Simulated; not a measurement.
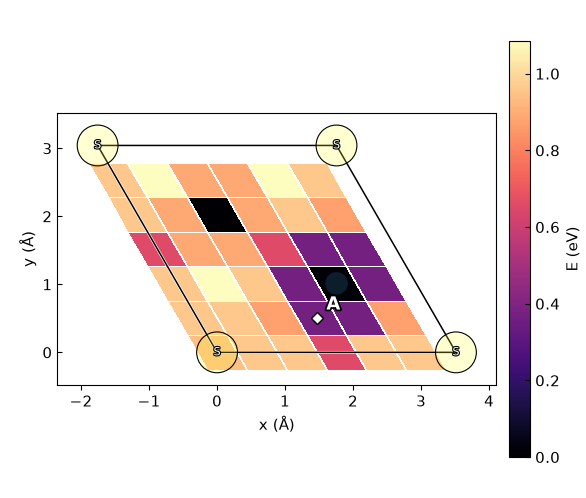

C on a two-dimensional sheet of HfS₂ of the 1H type (12 atoms of substrate and one adsorbate in a 2 × 2 cell). C is moved over the surface cell; relaxed at each place: the height of the adsorbate's atoms; substrate rigid; the origin of the map has the adsorbate above S5. Places are given modulo a cell vector. The map is drawn in real space over the plane of the surface. Grid: 6 × 6 points; 10 points were computed and 26 follow by symmetry. Places are given in fractions of the 1 × 1 surface cell. Energies are in eV, from the lowest grid point. Energies and slopes of some neighbouring points disagree (a jump in structure or state, or too coarse a mesh). At some places the adsorbate sinks to or below the level of the top layer. The magnetic moment jumps between some neighbouring points. These are results of DFT PBE+D3(BJ), scalar-relativistic, plane waves, PAW, not measurements. Settings: cutoff 420 eV, k-mesh 6×6×1, gaussian smearing 0.05 eV, spin-polarised.

The picture shows one coloured cell a grid point, labelled circles for the atoms of the top layer and small ones for the second layer, the outline of one cell of the plane, the point A.

Question: Which way does the force act at A, and how strong is it?

Answer: A, at (3/6, 1/6) of the cell vectors, is not a stationary point. The computed force is 1.4 eV/Å in the plane, pointing up and right in the picture (components 1.1 and 0.9 eV/Å).

PAW datasets: the set soft_1.

The run behind this (13 atoms in its input) needed 27 min on 2 threads of AMD EPYC 9R45 (Zen 5). Launch command: `dft run input.yaml --threads 2 --pin off --max-ram 6144MiB --backend cpu --events-out ev --progress --plain --runs-dir out`. The host was shared, and the program was a development build.
